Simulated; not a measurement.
```xyz
8
charge 1, multiplicity 1
C     0.6788   -0.8723    0.5709
C     0.3577    0.4198    0.3507
Si   -0.9422    0.7637   -0.8176
H    -1.6003   -0.3732   -1.4840
H    -1.3790    2.1325   -1.1388
H     0.8789    1.2173    0.8724
H     1.4621   -1.1502    1.2710
H     0.1767   -1.6933    0.0654
```

Work out the structure from the coordinates.

Formula C2H5Si(+). This geometry has Cs symmetry. All atoms lie on one plane. Coordination: 2 C trigonal planar; 1 Si trigonal planar.

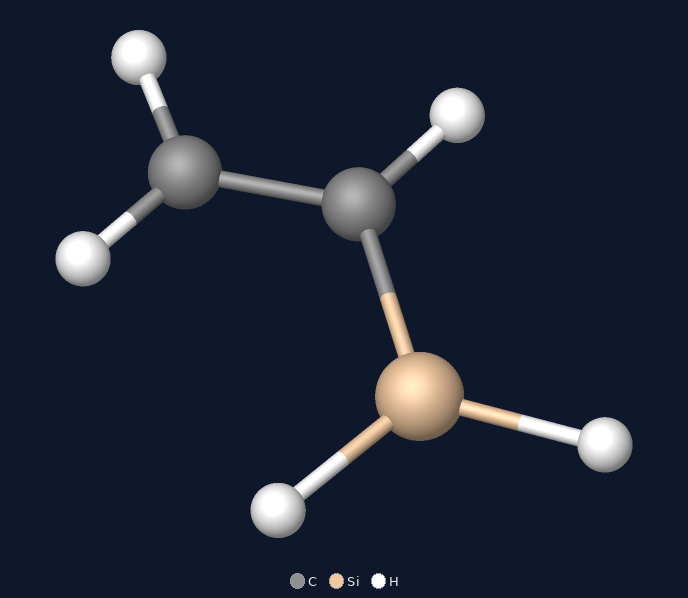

(Drawn from a calculation with the program.)

Run time: the wB97M-V/def2-TZVPP run behind this (8 atoms in its input) took 5.5 s of wall time on 2 threads of Arm Neoverse V2. The host was shared, so the time is rough. The program was a development build.
